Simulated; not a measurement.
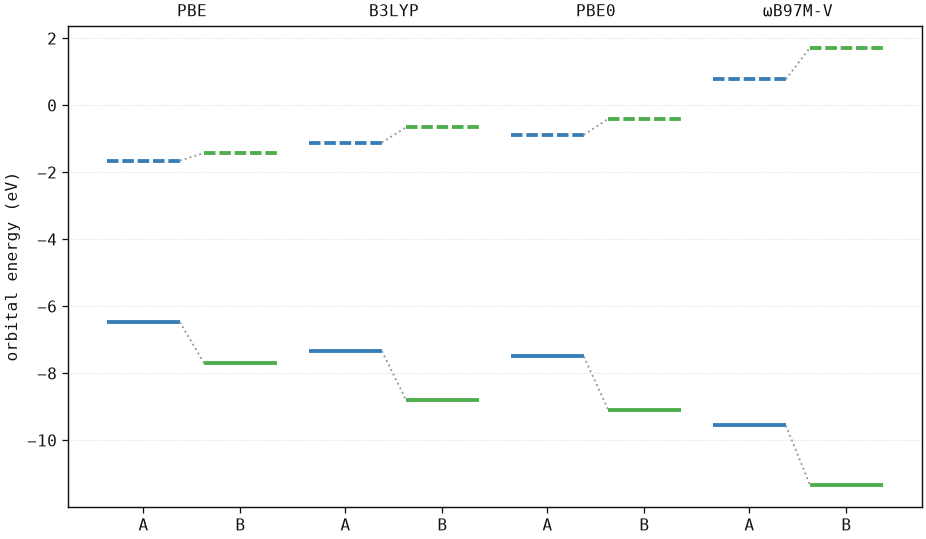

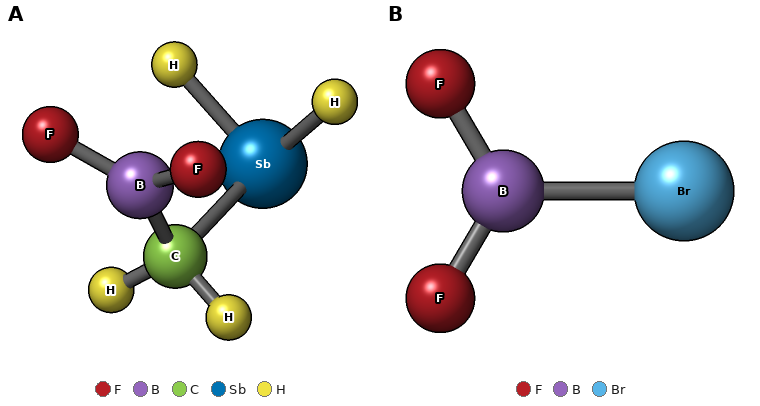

One change: A, CH₄BF₂Sb (SMILES FB(F)[CH2][SbH2]), becomes B, BBrF₂ (SMILES FB(F)Br). CH₄Sb (bound through C) on B is replaced by Br. HOMO (solid) and LUMO (dashed) computed in def2-TZVPP at PBE0-D4/def2-TZVP geometries, both minima by their frequencies, gas phase. Empty levels above zero depend strongly on the basis.

What does the change do to HOMO and LUMO?

Answer. PBE: the HOMO falls by 1.23 eV, the LUMO rises by 0.23 eV, and the separation goes from 4.82 to 6.27 eV. B3LYP: the HOMO falls by 1.46 eV, the LUMO rises by 0.46 eV, and the separation goes from 6.22 to 8.14 eV. PBE0: the HOMO falls by 1.59 eV, the LUMO rises by 0.48 eV, and the separation goes from 6.61 to 8.68 eV. ωB97M-V: the HOMO falls by 1.78 eV, the LUMO rises by 0.94 eV, and the separation goes from 10.34 to 13.06 eV.

Do the functionals agree on the effect?

Answer. They agree on the direction for both levels; the HOMO shift lies between −1.78 and −1.23 eV and the LUMO shift between 0.23 and 0.94 eV, while the separations themselves differ by up to 6.8 eV between functionals.

Note: core potentials past krypton; spin-orbit coupling is left out, and with Sb it can shift these values; one conformer of each flexible molecule.
